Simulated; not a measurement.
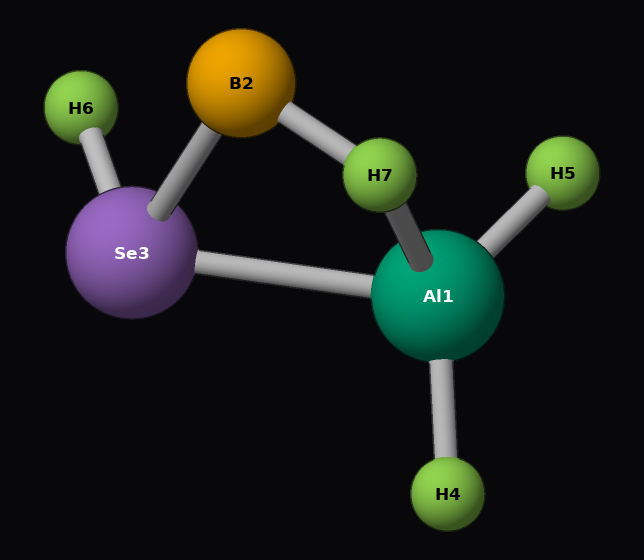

The questions are on Mulliken charges. The computed structure is the end point of a PBE-D4/def2-SVP optimisation. No frequency run is at hand to confirm it as a minimum. Level of theory: RKS PBE-D4/def2-SVP.

Give the Mulliken charges atom by atom.

```csv
atom,value (e)
Al1,0.31
B2,−0.13
Se3,−0.09
H4,−0.10
H5,−0.09
H6,0.11
H7,−0.01
```

Mulliken values depend strongly on the basis set and can even reverse the polarity of a bond.

Time and hardware: the run behind this (7 atoms in its input) needed 35 s of wall time on 2 threads of Arm Neoverse V2. The host was shared with other jobs. The program was a development build.
